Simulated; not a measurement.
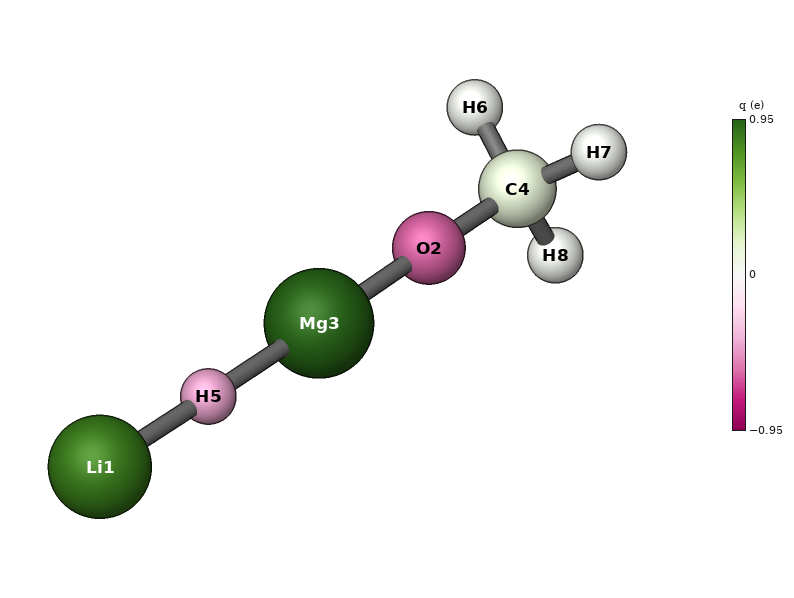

Atoms are coloured by their Mulliken charges. Charge +1, singlet. The computed structure is the end point of a PBE-D4/def2-SVP optimisation. No frequency run is at hand to confirm it as a minimum. Level of theory: RKS PBE-D4/def2-SVP.

List the Mulliken charges.

| atom | value (e) |
| --- | --- |
| Li1 | 0.85 |
| O2 | −0.61 |
| Mg3 | 0.94 |
| C4 | 0.15 |
| H5 | −0.43 |
| H6 | 0.04 |
| H7 | 0.04 |
| H8 | 0.04 |

Mulliken values depend strongly on the basis set and can even reverse the polarity of a bond.

The run behind this (8 atoms in its input) took 29 s of wall time on 2 threads of Arm Neoverse V2. The host was shared with other jobs. The program was a development build.
